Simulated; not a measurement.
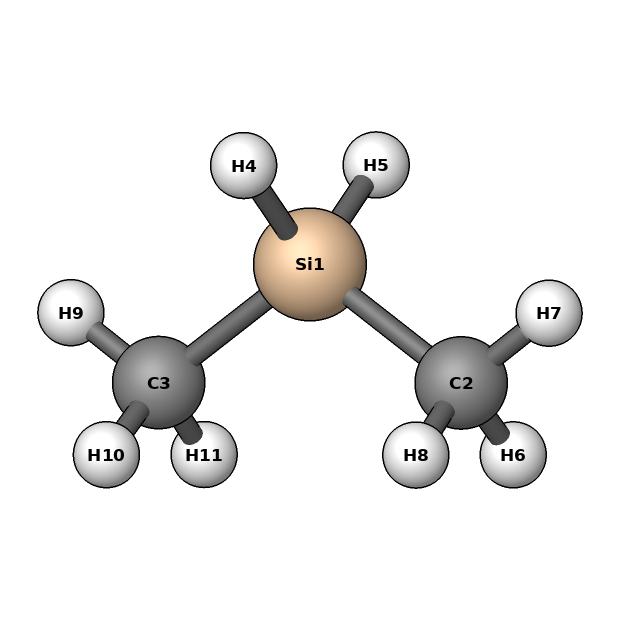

The questions are on Mulliken charges. Computed geometry: PBE0-D4/def2-TZVP optimisation. Level of theory: RKS PBE0-D4/def2-TZVP.

Q: Which atom carries the highest charge (most positive or least negative)?

A: Si1 (0.25 e).

Q: And the lowest?

A: C2, C3 (−0.50 e).

Give the Mulliken charges atom by atom.

```tsv
atom	value (e)
Si1	0.25
C2	−0.50
C3	−0.50
H4	−0.04
H5	−0.04
H6	0.14
H7	0.14
H8	0.14
H9	0.14
H10	0.14
H11	0.14
```

Mulliken values depend strongly on the basis set and can even reverse the polarity of a bond.

Timing: the PBE0-D4/def2-TZVP vibrational analysis behind this (11 atoms in its input) took 35 s on 8 threads of Arm Neoverse V1. The host was shared with other jobs. The program was a development build.
